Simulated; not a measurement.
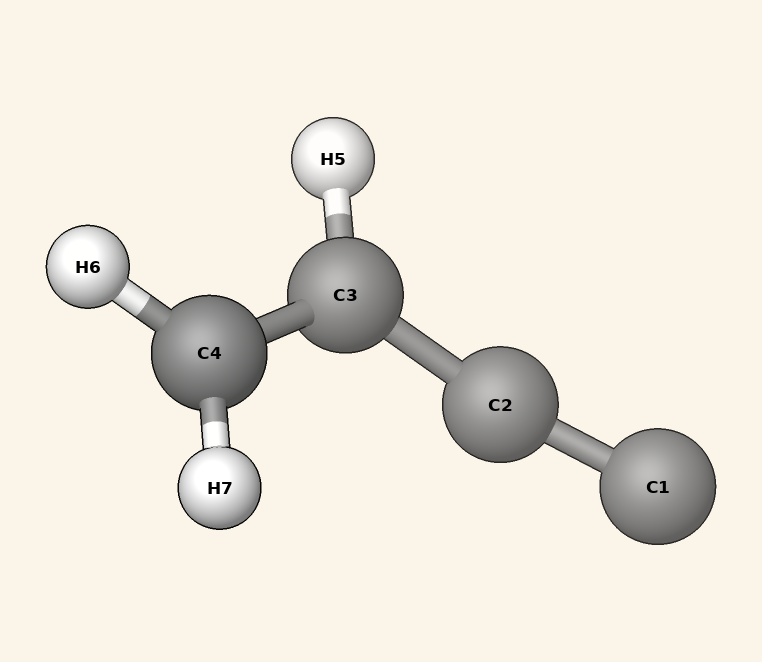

Charge 0, doublet. Computed geometry: PBE0-D4/def2-TZVP optimisation. No frequency run is at hand to confirm it as a minimum.

Give these bond angles: C1–C2–C3, C2–C3–C4, C2–C3–H5, C4–C3–H5, C3–C4–H6, C3–C4–H7, H6–C4–H7.

```csv
angle,degrees
C1–C2–C3,168.1
C2–C3–C4,122.2
C2–C3–H5,118.4
C4–C3–H5,119.4
C3–C4–H6,121.1
C3–C4–H7,120.6
H6–C4–H7,118.3
```

Run time: a run of the PBE0-D4/def2-TZVP relaxation behind this (7 atoms in its input) took 72 s of wall time on 2 threads of Intel Xeon Platinum 8259CL. The host was shared, and the program was a development build.
